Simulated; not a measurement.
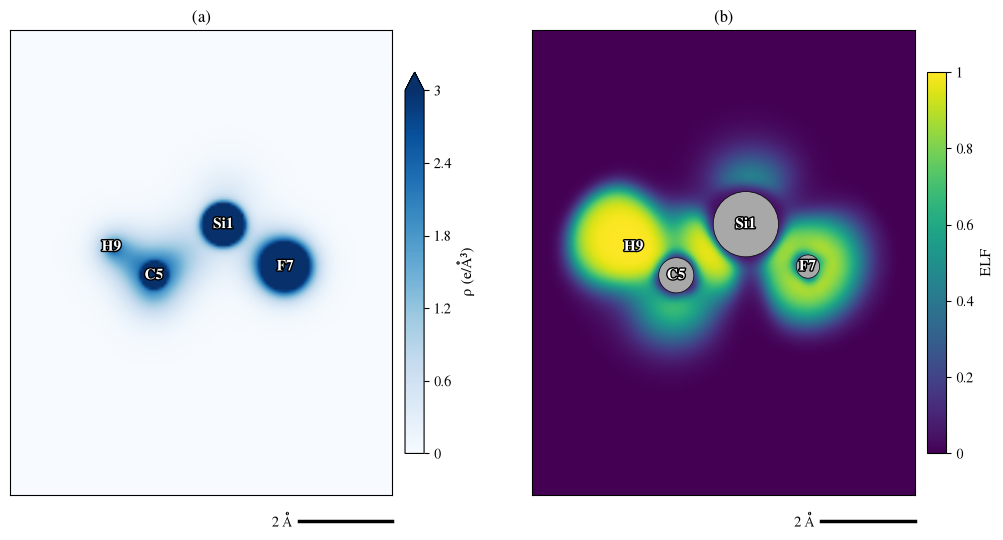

The picture shows: CH5FSi···H2S. (a) total electron density; (b) ELF on the plane of atoms C5, Si1 and F7. Grey discs cover the atomic cores in the ELF map.

The product side of a reaction path; geometry: PBE0-D4/def2-TZVP.

Computed with RKS PBE0-D4/def2-TZVPP.

Input file:

```
crystal:
  periodic: [false, false, false]
  atoms:
    - {symbol: Si, position_ang: [-1.096146, 0.721626, -0.359110]}
    - {symbol: S, position_ang: [1.354080, -2.452874, -0.799156]}
    - {symbol: H, position_ang: [-0.816342, 0.595365, -1.811003]}
    - {symbol: H, position_ang: [-2.239516, 1.644830, -0.146013]}
    - {symbol: C, position_ang: [0.403050, 1.246459, 0.590700]}
    - {symbol: H, position_ang: [0.068945, -2.363537, -0.420573]}
    - {symbol: F, position_ang: [-1.575775, -0.728807, 0.153738]}
    - {symbol: H, position_ang: [1.758293, -2.741923, 0.446876]}
    - {symbol: H, position_ang: [0.723966, 2.239348, 0.262896]}
    - {symbol: H, position_ang: [0.195929, 1.293381, 1.662127]}
    - {symbol: H, position_ang: [1.223517, 0.546132, 0.419419]}
basis:
  gaussian: {orbitals: def2-TZVPP}
hamiltonian: {xc: pbe0, dispersion: d4}
output: {orbitals: {seedname: orbitals}}
```

Run with:

```sh
dft run in.yaml --threads 4 --pin off --events-out ev --progress --plain --max-ram 9574MiB
```

**Read the bonding off the picture.**

The section cuts through Si, C, F and H sites. Si–F (1.61 Å): ρ is about 1.1 e/Å³ halfway; the ELF peaks at about 0.85 in the valence shell of F, 0.6 Å from its nucleus, and is about 0.50 at the midpoint. C–Si (1.85 Å): ρ at the midpoint is about 1 e/Å³; the ELF peaks at about 0.95 between the atoms: a covalent bond. C–H (1.09 Å): ρ is about 1.9 e/Å³ halfway; the ELF climbs to about 1 towards the hydrogen, as it does in any bond to H; a covalent bond by its length. The ELF also peaks beside F7, away from the bonds: lone-pair regions.

Time and hardware: the PBE0-D4/def2-TZVPP run behind this (11 atoms in its input) took 6 s (wall time) on 4 threads of Intel Xeon at 2.5 GHz. The host was shared with other jobs. The program was a development build.
